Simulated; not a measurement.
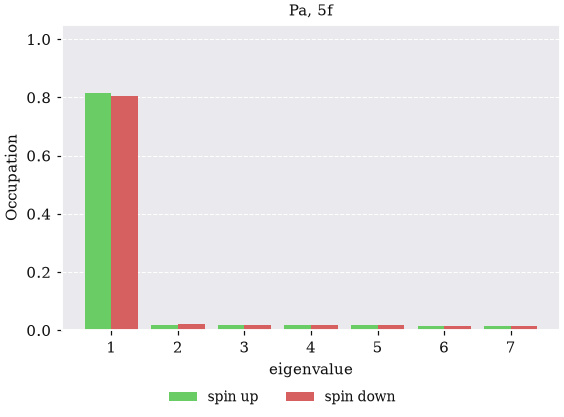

Eigenvalues of the local occupation matrix of the f shell (Löwdin-orthogonalised atomic projectors).

System: PaS, space group F-43m (No. 216), 2 atoms in the cell, zincblende type.

Space group F-43m (No. 216). a = 6.318 Å, b = 6.318 Å, c = 6.318 Å, α = 90.00°, β = 90.00°, γ = 90.00°
```
atom  site  symmetry       x       y       z
  Pa    4a      -43m  0.0000  0.0000  0.0000
   S    4d      -43m  0.2500  0.2500  0.7500
```

Method: DFT PBE+U, scalar-relativistic, plane waves, PAW, Ueff = 3 eV on Pa f, spin-polarised, 8×8×8 k mesh.

Question: What configuration do these occupations show?

Answer: Counting eigenvalues over 0.6 as filled, Pa has 2 filled f states (f²), 1 up and 1 down; the eigenvalues sum to 1.8.

The structure was built from a prototype or by substitution, so it need not be a known phase. The occupations of the open shells lower the symmetry of the state. Spin-orbit coupling is left out, which matters for Pa. Open shells can settle in several states, and this one need not be the lowest.

Run time: the PBE+U single point behind this (2 atoms in its input) took 23 s on 2 threads (processor not recorded). Command: `dft run input.yaml --threads 2 --pin off --max-ram 3072MiB --backend cpu --events-out ev --progress --plain --runs-dir out`. The program was a development build.
